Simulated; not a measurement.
# The complex V_Ga-O_N in GaN (F-43m) at charge 0

Aim: the structure, spin and electronic states of V_Ga-O_N in GaN (F-43m) with charge 0. The model is a cell of 54 host atoms with 1 site emptied and O put on another atom's site.

Main program and level: unnamed code; plane-wave PAW DFT, r2SCAN; relaxation and single points of a defect supercell.

## (1) The starting structure

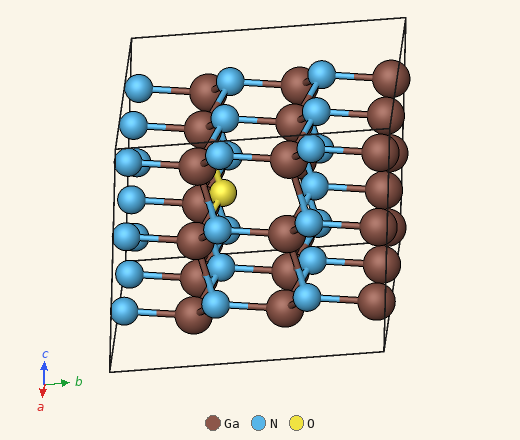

The cell as given, slightly off an axis (gallium brown, nitrogen blue, oxygen yellow).

The cell holds 53 atoms: 26 Ga, 26 N and 1 O. Its edges and angles: a = 9.542 Å, b = 9.542 Å, c = 9.542 Å, α = 60.0°, β = 60.0°, γ = 60.0°. It derives from GaN (space group F-43m). Nearest the centre at fractional (0.375, 0.542, 0.708): O30 at 0.97 Å, Ga46 at 2.45 Å, N34 at 2.45 Å, Ga29 at 2.45 Å, Ga25 at 2.45 Å, N18 at 2.45 Å, N35 at 2.45 Å, N28 at 3.33 Å.

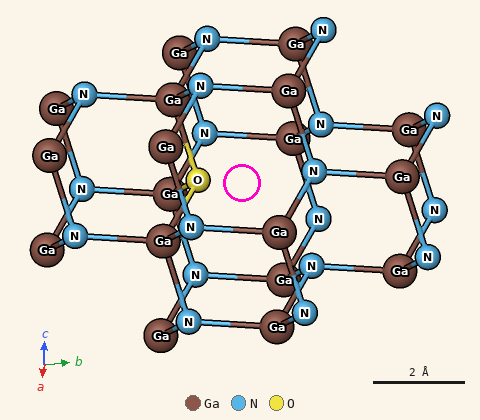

The atoms within 5 Å of the centre. A ring marks the centre wherever it is empty.

Coordinates:

```xyz
53
Lattice="0.0000 6.7473 6.7473 6.7473 0.0000 6.7473 6.7473 6.7473 0.0000" Properties=species:S:1:pos:R:3 pbc="T T T"
Ga    0.0000    0.0000    0.0000
N     1.1245    1.1245    1.1245
Ga    2.2491    2.2491    0.0000
N     3.3736    3.3736    1.1245
Ga    4.4982    4.4982    0.0000
N     5.6227    5.6227    1.1245
Ga    2.2491    0.0000    2.2491
N     3.3736    1.1245    3.3736
Ga    4.4982    2.2491    2.2491
N     5.6227    3.3736    3.3736
Ga    6.7473    4.4982    2.2491
N     7.8718    5.6227    3.3736
Ga    4.4982    0.0000    4.4982
N     5.6227    1.1245    5.6227
Ga    6.7473    2.2491    4.4982
N     7.8718    3.3736    5.6227
Ga    8.9964    4.4982    4.4982
N    10.1209    5.6227    5.6227
Ga    0.0000    2.2491    2.2491
N     1.1245    3.3736    3.3736
Ga    2.2491    4.4982    2.2491
N     3.3736    5.6227    3.3736
Ga    4.4982    6.7473    2.2491
N     5.6227    7.8718    3.3736
Ga    2.2491    2.2491    4.4982
N     3.3736    3.3736    5.6227
Ga    4.4982    4.4982    4.4982
N     5.6227    5.6227    5.6227
Ga    6.7473    6.7473    4.4982
O     7.8718    7.8718    5.6227
Ga    4.4982    2.2491    6.7473
N     5.6227    3.3736    7.8718
Ga    6.7473    4.4982    6.7473
N     7.8718    5.6227    7.8718
N    10.1209    7.8718    7.8718
Ga    0.0000    4.4982    4.4982
N     1.1245    5.6227    5.6227
Ga    2.2491    6.7473    4.4982
N     3.3736    7.8718    5.6227
Ga    4.4982    8.9964    4.4982
N     5.6227   10.1209    5.6227
Ga    2.2491    4.4982    6.7473
N     3.3736    5.6227    7.8718
Ga    4.4982    6.7473    6.7473
N     5.6227    7.8718    7.8718
Ga    6.7473    8.9964    6.7473
N     7.8718   10.1209    7.8718
Ga    4.4982    4.4982    8.9964
N     5.6227    5.6227   10.1209
Ga    6.7473    6.7473    8.9964
N     7.8718    7.8718   10.1209
Ga    8.9964    8.9964    8.9964
N    10.1209   10.1209   10.1209
```

Screening for the image-charge correction: ε∞ = 6.00, ε0 = 10.56, computed on the host (DFPT, PBEsol, on the r2SCAN cell), and a cell off the functional's own equilibrium shifts the ionic part.

The cell's shortest repeat is 9.5 Å.

The run is spin-polarised, with the moment locked to 2 μB.

## (2) Relaxing the atoms, r2SCAN

Each atom starts 0.05 Å or so off its site in a random direction: a symmetric start keeps its symmetry, and would miss off-centre moves and Jahn–Teller distortions. Forces are taken on a 2×2×2 shifted mesh. The moment is locked at 2 μB to get this spin state; other moments, where tried, are runs of their own.

q0_M2.relax/input.yaml

```yaml
crystal:
  lattice:
    - [0.0, 6.74729083, 6.74729083]
    - [6.74729083, 0.0, 6.74729083]
    - [6.74729083, 6.74729083, 0.0]
  atoms:
    - { symbol: Ga, position: [0.0, 0.0, 0.0] }
    - { symbol: "N", position: [0.08333333, 0.08333333, 0.08333333] }
    - { symbol: Ga, position: [0.0, 0.0, 0.33333333] }
    - { symbol: "N", position: [0.08333333, 0.08333333, 0.41666667] }
    - { symbol: Ga, position: [0.0, 0.0, 0.66666667] }
    - { symbol: "N", position: [0.08333333, 0.08333333, 0.75] }
    - { symbol: Ga, position: [0.0, 0.33333333, 0.0] }
    - { symbol: "N", position: [0.08333333, 0.41666667, 0.08333333] }
    - { symbol: Ga, position: [0.0, 0.33333333, 0.33333333] }
    - { symbol: "N", position: [0.08333333, 0.41666667, 0.41666667] }
    - { symbol: Ga, position: [0.0, 0.33333333, 0.66666667] }
    - { symbol: "N", position: [0.08333333, 0.41666667, 0.75] }
    - { symbol: Ga, position: [0.0, 0.66666667, 0.0] }
    - { symbol: "N", position: [0.08333333, 0.75, 0.08333333] }
    - { symbol: Ga, position: [0.0, 0.66666667, 0.33333333] }
    - { symbol: "N", position: [0.08333333, 0.75, 0.41666667] }
    - { symbol: Ga, position: [0.0, 0.66666667, 0.66666667] }
    - { symbol: "N", position: [0.08333333, 0.75, 0.75] }
    - { symbol: Ga, position: [0.33333333, 0.0, 0.0] }
    - { symbol: "N", position: [0.41666667, 0.08333333, 0.08333333] }
    - { symbol: Ga, position: [0.33333333, 0.0, 0.33333333] }
    - { symbol: "N", position: [0.41666667, 0.08333333, 0.41666667] }
    - { symbol: Ga, position: [0.33333333, 0.0, 0.66666667] }
    - { symbol: "N", position: [0.41666667, 0.08333333, 0.75] }
    - { symbol: Ga, position: [0.33333333, 0.33333333, 0.0] }
    - { symbol: "N", position: [0.41666667, 0.41666667, 0.08333333] }
    - { symbol: Ga, position: [0.33333333, 0.33333333, 0.33333333] }
    - { symbol: "N", position: [0.41666667, 0.41666667, 0.41666667] }
    - { symbol: Ga, position: [0.33333333, 0.33333333, 0.66666667] }
    - { symbol: O, position: [0.41666667, 0.41666667, 0.75] }
    - { symbol: Ga, position: [0.33333333, 0.66666667, 0.0] }
    - { symbol: "N", position: [0.41666667, 0.75, 0.08333333] }
    - { symbol: Ga, position: [0.33333333, 0.66666667, 0.33333333] }
    - { symbol: "N", position: [0.41666667, 0.75, 0.41666667] }
    - { symbol: "N", position: [0.41666667, 0.75, 0.75] }
    - { symbol: Ga, position: [0.66666667, 0.0, 0.0] }
    - { symbol: "N", position: [0.75, 0.08333333, 0.08333333] }
    - { symbol: Ga, position: [0.66666667, 0.0, 0.33333333] }
    - { symbol: "N", position: [0.75, 0.08333333, 0.41666667] }
    - { symbol: Ga, position: [0.66666667, 0.0, 0.66666667] }
    - { symbol: "N", position: [0.75, 0.08333333, 0.75] }
    - { symbol: Ga, position: [0.66666667, 0.33333333, 0.0] }
    - { symbol: "N", position: [0.75, 0.41666667, 0.08333333] }
    - { symbol: Ga, position: [0.66666667, 0.33333333, 0.33333333] }
    - { symbol: "N", position: [0.75, 0.41666667, 0.41666667] }
    - { symbol: Ga, position: [0.66666667, 0.33333333, 0.66666667] }
    - { symbol: "N", position: [0.75, 0.41666667, 0.75] }
    - { symbol: Ga, position: [0.66666667, 0.66666667, 0.0] }
    - { symbol: "N", position: [0.75, 0.75, 0.08333333] }
    - { symbol: Ga, position: [0.66666667, 0.66666667, 0.33333333] }
    - { symbol: "N", position: [0.75, 0.75, 0.41666667] }
    - { symbol: Ga, position: [0.66666667, 0.66666667, 0.66666667] }
    - { symbol: "N", position: [0.75, 0.75, 0.75] }
  host:
    repeats: [3, 3, 3]
    atoms:
      - { symbol: Ga, position: [0.0, 0.0, 0.0] }
      - { symbol: "N", position: [0.25, 0.25, 0.25] }
basis:
  ecutwfc: 500
  xc_grid: 2
hamiltonian:
  xc: r2scan
  pseudopotentials: { kind: paw, paw: { folder: soft_1 } }
kpoints:
  mp_grid: { grid: [2, 2, 2], shift: [0.5, 0.5, 0.5] }
magnetization:
  spin_polarized: true
  initial_magnetization: 2
  spin_locking: { lock_magnetization: hard }
scf:
  occupations: { method: fixed }
  max_iter: 100
output:
  forces: true
  charged_corrections:
    epsilon: 6.0
    static_epsilon: 10.56
    defect_position: [0.375, 0.541667, 0.708333]
relax:
  f_tol: 0.02
  max_steps: 80
  random_displacement: { amplitude: 0.05, seed: 7081 }
checkpoint:
  write: "../q0_M2.relax.run"
  compress: false
  write_wavefunctions: true
  write_every: 100000
```

Launch:

```
$ dft run input.yaml --threads 4 --pin off --max-ram 15073MiB --backend cpu --events-out ev --progress --plain --runs-dir out
```

Numbers of over 12 decimals in the logs are rounded to 6 here.

Output:

```text
[... repeated set-up lines and file paths are left out, and long positions are rounded to six places ...]
Warning: This run holds its total moment fixed (magnetization.spin_locking.lock_magnetization: hard) and mixes its density by anderson or broyden (scf.mixing.algorithm, typed or taken by auto). [...]
Engine: dft, aarch64-unknown-linux-gnu
Pseudopotentials: kind: paw
Pseudopotential: Ga, paw, valence charge 13, recommended cutoff 500 eV (meta_gga), soft_1/Ga.paw
Pseudopotential: N, paw, valence charge 5, recommended cutoff 500 eV (meta_gga), soft_1/N.paw
Pseudopotential: O, paw, valence charge 6, recommended cutoff 500 eV (meta_gga), soft_1/O.paw
Functional definition: r2SCAN
  parameter k0 = 0.174
  parameter k1 = 0.065
  parameter a1 = 4.9479
  exchange = r2scan_x(k0 = k0, k1 = k1, a1 = a1)
  correlation = r2scan_c
Crystal: 53 atoms, lattice volume = 614.353 Å³
Basis set: ecut = 500 eV, 15593 PW (Γ), exchange–correlation on 144×144×144 points (8 copies of the dense FFT grid, shifted against one another)
Bands: 291, of which v1, the nominal top of the filled ones, is band 237 counted from 1 (236 counted from 0)
Symmetry: 1 space group operations
k-points: 4 of 8 (time reversal used)
Non-local potential: Ga, projectors of the file, l = 0: 2, l = 1: 2, l = 2: 3, l = 3: 1
Non-local potential: N, projectors of the file, l = 0: 2, l = 1: 2, l = 2: 1
Non-local potential: O, projectors of the file, l = 0: 2, l = 1: 2, l = 2: 1
PAW form: soft (Blöchl's): semilocal exchange-correlation on the pseudo side does not see the compensation charge
PAW frozen core: Ga, regenerated for the run's functional (the file was generated under x = pbe(κ = 0.804, μ = 0.219515), c = pbe(β = 0.066725))
PAW frozen core: N, regenerated for the run's functional (the file was generated under x = pbe(κ = 0.804, μ = 0.219515), c = pbe(β = 0.066725))
PAW frozen core: O, regenerated for the run's functional (the file was generated under x = pbe(κ = 0.804, μ = 0.219515), c = pbe(β = 0.066725))
PAW one-centre angular grid: Ga, 590 points (default); XC on 160 Gauss nodes
PAW one-centre angular grid: N, 302 points (default); XC on 160 Gauss nodes
PAW one-centre angular grid: O, 302 points (default); XC on 160 Gauss nodes
Initial density: superposition of atomic densities (chi_scale 0.1, normalization cell, long waves kept (reshape's long-wave potential 0.36 eV rms))
Starting moments: Σ|m| = 2 μB on 53 of 53 sites
Initial wavefunctions: pseudopotential atomic-orbital guess
Functional: x = r2scan, c = r2scan; τ floored in thin density (d = 2e-4 eV/Å³)
SCF iter   1: F=—  HF=-109162.745805 eV  |F-HF|=—  |Δ(HF+E_count)|=         —  Δρ=6.70e-2 (↑5.72e-2 ↓6.70e-2)  dr2=8.70e1  dr2_τ=2.00e0  dr2_m=9.38e-1  M=2.000 μB ∫|m|=2.137 μB  β_m=1.20  ethr=3.10e-3  ⟨swp⟩=4.0  Hψ=6189  notcnv=0  defer=402
preconditioner: auto → Resta (q_TF=auto, 2.613 Å⁻¹)  ε∞=4.4  [insulator: Δε(μ)=0.166 eV  Ē_g=17.698 eV  n_scr=168 (ndim 8)  ℏωp=32.6 eV  f_vac=0.002  ε∞_Penn≈4.4]
spin=Collinear: Resta preconditioning applied to the charge; magnetization (m = ρ↑ − ρ↓) channel mixes plain (no charge-response kernel on spin).
SCF iter   2: F=—  HF=-109149.594786 eV  |F-HF|=—  |Δ(HF+E_count)|=    1.32e1  Δρ=3.98e-2 (↑3.77e-2 ↓3.98e-2)  dr2=2.47e1  dr2_τ=2.53e-1  dr2_m=7.37e-1  M=2.000 μB ∫|m|=2.369 μB  β_m=1.20  ethr=3.10e-3  ⟨swp⟩=3.0  Hψ=4483  notcnv=0  defer=413  κ⁻¹=1.0e0(r=1)
SCF iter   3: F=—  HF=-109148.387939 eV  |F-HF|=—  |Δ(HF+E_count)|=    1.21e0  Δρ=2.31e-2 (↑2.31e-2 ↓2.31e-2)  dr2=8.54e0  dr2_τ=4.02e-2  dr2_m=5.24e-2  M=2.000 μB ∫|m|=2.440 μB  β_m=1.20  ethr=3.10e-3  ⟨swp⟩=2.0  Hψ=4233  notcnv=0  defer=407  κ⁻¹=1.4e-1(r=2)
SCF iter   4: F=—  HF=-109148.108966 eV  |F-HF|=—  |Δ(HF+E_count)|=   2.79e-1  Δρ=1.14e-2 (↑1.14e-2 ↓1.11e-2)  dr2=1.82e0  dr2_τ=1.94e-2  dr2_m=1.36e-2  M=2.000 μB ∫|m|=2.418 μB  β_m=1.20  ethr=1.80e-3  ⟨swp⟩=2.1  Hψ=4321  notcnv=0  defer=409  κ⁻¹=2.3e-2(r=3)
SCF iter   5: F=—  HF=-109148.108064 eV  |F-HF|=—  |Δ(HF+E_count)|=   9.01e-4  Δρ=6.40e-3 (↑5.77e-3 ↓6.40e-3)  dr2=6.20e-1  dr2_τ=6.23e-3  dr2_m=8.75e-3  M=2.000 μB ∫|m|=2.380 μB  β_m=1.20  ethr=3.84e-4  ⟨swp⟩=2.0  Hψ=2953  notcnv=0  defer=415  κ⁻¹=5.9e-3(r=4)
SCF iter   6: F=—  HF=-109148.090165 eV  |F-HF|=—  |Δ(HF+E_count)|=   1.79e-2  Δρ=2.77e-3 (↑2.55e-3 ↓2.77e-3)  dr2=1.74e-1  dr2_τ=1.27e-3  dr2_m=1.70e-3  M=2.000 μB ∫|m|=2.371 μB  β_m=1.20  ethr=1.31e-4  ⟨swp⟩=2.4  Hψ=3857  notcnv=0  defer=416  κ⁻¹=1.4e-3(r=5)
SCF iter   7: F=—  HF=-109148.103413 eV  |F-HF|=—  |Δ(HF+E_count)|=   1.32e-2  Δρ=1.86e-3 (↑1.69e-3 ↓1.86e-3)  dr2=4.18e-2  dr2_τ=8.50e-4  dr2_m=3.22e-3  M=2.000 μB ∫|m|=2.374 μB  β_m=1.20  ethr=3.66e-5  ⟨swp⟩=2.8  Hψ=3833  notcnv=0  defer=416  κ⁻¹=5.1e-4(r=6)
SCF iter   8: F=—  HF=-109148.118202 eV  |F-HF|=—  |Δ(HF+E_count)|=   1.48e-2  Δρ=1.75e-3 (↑1.20e-3 ↓1.75e-3)  dr2=3.39e-2  dr2_τ=4.01e-4  dr2_m=2.29e-3  M=2.000 μB ∫|m|=2.372 μB  β_m=1.20  ethr=8.82e-6  ⟨swp⟩=2.6  Hψ=3678  notcnv=0  defer=416  κ⁻¹=1.3e-4(r=7)
SCF iter   9: F=—  HF=-109148.122212 eV  |F-HF|=—  |Δ(HF+E_count)|=   4.01e-3  Δρ=1.02e-3 (↑9.85e-4 ↓1.02e-3)  dr2=1.21e-2  dr2_τ=8.24e-5  dr2_m=1.38e-4  M=2.000 μB ∫|m|=2.370 μB  β_m=1.20  ethr=7.15e-6  ⟨swp⟩=3.0  Hψ=3704  notcnv=0  defer=416  κ⁻¹=3.4e-5(r=8)
[...]
relax step   2: F+E_penalty+E_count = -109149.48901340 eV  Δ(F+E_penalty+E_count) = -1.361e0 eV  max|allowed force component| = 8.857e-1 eV/Å  Δτ_max = 0.1492 Å  (10 SCF iters, dr2 threshold 1.00e-4 eV, accepted)
relax step   3: F+E_penalty+E_count = -109149.88857645 eV  Δ(F+E_penalty+E_count) = -3.996e-1 eV  max|allowed force component| = 8.142e-2 eV/Å  Δτ_max = 0.0592 Å  (9 SCF iters, dr2 threshold 4.90e-5 eV, accepted)
relax step   4: F+E_penalty+E_count = -109149.88500191 eV  Δ(F+E_penalty+E_count) = +3.575e-3 eV  max|allowed force component| = 1.670e-1 eV/Å  Δτ_max = 0.0265 Å  (12 SCF iters, dr2 threshold 4.14e-7 eV, rejected (line search))
relax step   5: F+E_penalty+E_count = -109149.89128512 eV  Δ(F+E_penalty+E_count) = -2.709e-3 eV  max|allowed force component| = 2.662e-2 eV/Å  Δτ_max = 0.0133 Å  (13 SCF iters, accepted)
[...]
relax step   6: F+E_penalty+E_count = -109149.89162415 eV  Δ(F+E_penalty+E_count) = -3.390e-4 eV  max|allowed force component| = 1.230e-2 eV/Å  Δτ_max = 0.0040 Å  (10 SCF iters, accepted)
NSCF: frozen V_eff on 4 k-points
the band table was solved once a step of the walk had ended and its energy, with any forces and stress, was formed, with the checks that follow a solve (9183 applications of the Hamiltonian). They found nothing against the state; [...]
iter 1 solved again at ethr=1.76e-11 eV; its pass at ethr=3.10e-3 eV (dr2=8.33e-8 eV) is discarded
SCF iter   1: F=—  HF=-109149.891624 eV  |F-HF|=—  |Δ(HF+E_count)|=         —  Δρ=2.11e-6 (↑1.85e-6 ↓2.11e-6)  dr2=8.33e-8  dr2_τ=3.68e-10  dr2_m=7.35e-10  M=2.000 μB ∫|m|=2.373 μB  β_m=1.20  ethr=1.76e-11  ⟨swp⟩=1.0  Hψ=6472  notcnv=0
SCF iter   2: F=-109149.891624 eV  HF=-109149.891624 eV  |F-HF|=5.89e-9  |Δ(HF+E_count)|=  1.46e-10  Δρ=1.46e-6 (↑1.41e-6 ↓1.46e-6)  dr2=4.54e-8  dr2_τ=1.98e-10  dr2_m=1.22e-10  M=2.000 μB ∫|m|=2.373 μB  ethr=1.76e-11  ⟨swp⟩=3.0  Hψ=4273  notcnv=0
SCF 7 converged in 2 iterations: F = -109149.891624 eV  dr2 = 4.54e-8
NSCF: frozen V_eff on 4 k-points
the band table was solved once a step of the walk had ended and its energy, with any forces and stress, was formed, with the checks that follow a solve (7122 applications of the Hamiltonian). They found nothing against the state; [...]
SCF converged after 2 iterations
Stability not checked: this state was not tested for a lower state beside it, because the mixer in use, unlike msr1, does not test its closes by its own steps (another_mixer; see scf.mixing.algorithm and scf.lower_state_search)
Magnetization: 2.0000 μB (238.0000 up, 236.0000 down)
Absolute magnetization: 2.3752 μB (∫|ρ↑−ρ↓|, with the PAW one-centre terms)
Spin contamination: 0.0255 ħ² per cell (⟨S²⟩ above its minimum at these occupations)
Per-site moments (μB) at R_I (Å): [(8.151425293136004e-5, 0.803018), (0.000853355, 0.802623), (0.000100405, 0.803216), [... 50 left out ...]
Free energy (F): -109149.891624 eV
Harris-Foulkes:  -109149.891624 eV  (|F-HF|=5.89e-9)
Internal energy: -109149.891624 eV  (E = F + TS)
E sigma→0 (E₀):  -109149.891624 eV
Fermi energy:    9.282700 (↑ 8.850043, ↓ 9.282700) eV
--- Per-component energies (eV) ---
  E_band       = -605.883833
  E_kinetic    = 6415.244552
  E_local      = -38872.288157  (includes V_loc(G=0)·N_el)
  E_nonlocal   = -1323.743200
  E_hartree    = 24254.589423
  E_xc         = -3079.378829
  E_vxc        = -3737.855276  (∫ρ·V_xc dr)
  E_paw        = -55842.571235  (= ΣΔE_a)
  E_vpaw       = -11801.836401  (= ΣTr[D̂ρ^β])
  E_aug_tail   = 0.000728  (compensation charges beyond the density's cutoff)
  E_vtau       = 205.412130  (kinetic-family band-sum trace: ∫τ·v_τ [+ j·A + Jᵃ·Aᵃ] dr)
  E_ewald      = -40683.964582
  E_core_change = -17.780325  (= ΣΔE_core)
  E_smearing   = -0.000000  (= −TS)
  E_closure    = -0.000000  (closes the sum)
  Σ components = -109149.891624   (vs F -109149.891624, Δ=0.00e0)
--- Forces (eV/Å), atoms counted from 1 ---
  atom   1  Ga     0.00309032    -0.00152109    -0.00336551
  atom   2  N     -0.00090020     0.00006904     0.00026929
  [... 9 atoms left out ...]
  atom  12  N      0.00347261     0.00087772     0.00052421
  [... 5 atoms left out ...]
  atom  18  N     -0.00280602     0.00214322    -0.00256045
  [... 6 atoms left out ...]
  atom  25  Ga     0.00058458     0.00884636     0.00002929
  [... 2 atoms left out ...]
  atom  28  N      0.00106500     0.00125526    -0.00176518
  atom  29  Ga    -0.00879563    -0.00236875     0.00388603
  atom  30  O      0.00113355    -0.00207606     0.00069009
  [... 2 atoms left out ...]
  atom  33  Ga     0.00150584     0.00584772     0.00441105
  atom  34  N      0.00165423     0.00013203    -0.00249599
  atom  35  N     -0.00031853    -0.00329538    -0.00090836
  [... 10 atoms left out ...]
  atom  46  Ga    -0.00257173    -0.00003300     0.00215845
  [... 7 atoms left out ...]
  max |Σ_I F_I| component: 3.82e-3 eV/Å
--- Band table (eV; the first three rows and the last of 8) ---
  k-point 0 ↑: bands = ["-10.5456", "-7.7010", "-7.2560", "-7.0968", [... 283 left out ...] "18.3076", "18.4889", "18.6417", "19.5433"]
  k-point 1 ↑: bands = ["-10.5453", "-7.5368", "-7.3681", "-7.2336", [... 283 left out ...] "18.1340", "18.1991", "18.7495", "18.9724"]
  [... further k-points left out ...]
--- Relaxed structure (6 steps of the walk, 5 accepted, 0 SCFs on fresh bases) ---
  F+E_penalty+E_count = -109149.89162415 eV   max|allowed force component| = 1.230e-2 eV/Å
  atoms:
    - { symbol: Ga, position: [0.000246, -0.001052, -2.644497239800487e-5] }
    - { symbol: N, position: [0.083570, 0.082156, 0.083687] }
    [... 9 atoms left out ...]
    - { symbol: N, position: [0.084741, 0.415426, 0.750392] }
    [... 5 atoms left out ...]
    - { symbol: N, position: [0.057961, 0.758417, 0.758100] }
    [... 6 atoms left out ...]
    - { symbol: Ga, position: [0.333052, 0.331378, 0.002275] }
    [... 2 atoms left out ...]
    - { symbol: N, position: [0.416765, 0.415446, 0.418366] }
    - { symbol: Ga, position: [0.332963, 0.330338, 0.666679] }
    - { symbol: O, position: [0.424883, 0.390705, 0.758429] }
    [... 2 atoms left out ...]
    - { symbol: Ga, position: [0.331508, 0.664702, 0.335190] }
    - { symbol: N, position: [0.424771, 0.758616, 0.390855] }
    - { symbol: N, position: [0.422284, 0.756258, 0.755827] }
    [... 10 atoms left out ...]
    - { symbol: Ga, position: [0.668763, 0.331268, 0.666708] }
    [... 7 atoms left out ...]
```

Elapsed: 16 min, on 4 threads of Arm Neoverse V2, shared host; peak memory 6 GiB; 63 min of CPU time.

(Continued in part 2 of 2.)

[Logs are printed without paths, hosts, clocks, repeated set-up lines and the standing remarks that a program may print on its own settings, such as how far it seeks lower states.]

[Hosts, paths, dates, database ids (printed as entryN), source tags and the programs' standing remarks are cut or masked in the printed files.]

[A defect's name tells the site on which it was built; relaxed atoms can leave that site.]

[For some hosts the program warned that the k-mesh of the response run may be too coarse for force constants and the static dielectric constant; such warnings are not shown here.]
